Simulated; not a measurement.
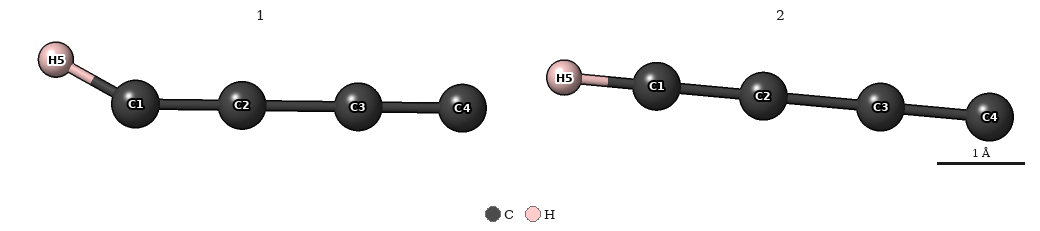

Two geometries of C₄H (charge −1), drawn at one scale. One is the start of a relaxation, the other its converged end. Style: ball-and-stick. Shown at a tilt.

Level of theory: RKS PBE-D4/def2-SVPD. Settings: force threshold 0.03 eV/Å; at most 250 steps.

### Which of the two is the end point?

Structure 2 is the relaxed one. The largest move after the best rigid fit is that of H5, 0.29 Å. By element the largest moves are H 0.29 Å, C 0.25 Å. Some distances before and after: C3–C4 1.220 → 1.270 Å, C1–H5 1.060 → 1.076 Å, C2–C3 1.359 → 1.365 Å. Bond angles that change, for instance: C2–C1–H5 145.7° → 179.8°. After 5 geometry steps the energy has fallen by 20.8 kJ/mol. The largest force component goes from 3.7 to 0.0055 eV/Å. Cost: 5.5 s on 2 threads of Arm Neoverse V2, with other jobs on the host.
